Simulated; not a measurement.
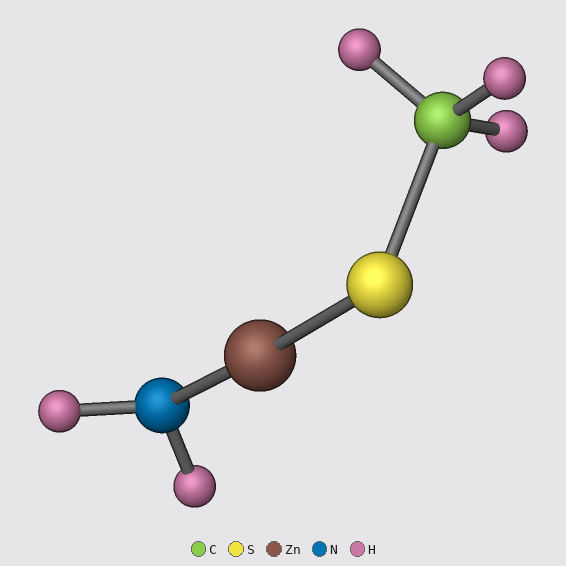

Sticks follow a distance rule. Harmonic vibrations computed with RKS PBE0-D4/def2-TZVP at a stationary point of the same level.

Question: Is this a minimum or a saddle point?

Answer: A minimum: no imaginary frequency, and the lowest mode lies at 95 cm⁻¹.

Question: How many vibrational modes are there, and where do they lie?

Answer: 21 modes: 95, 96, 136, 146, 196, 365, 401, 681, 721, 738, 963, 980, 1349, 1475, 1477, 1559, 3067, 3154, 3159, 3572, 3666 cm⁻¹.

A run of the PBE0-D4/def2-TZVP vibrational analysis behind this (9 atoms in its input) took 2 min (wall time) on 4 threads of Arm Neoverse V1. The host was shared with other jobs. The program was a development build.
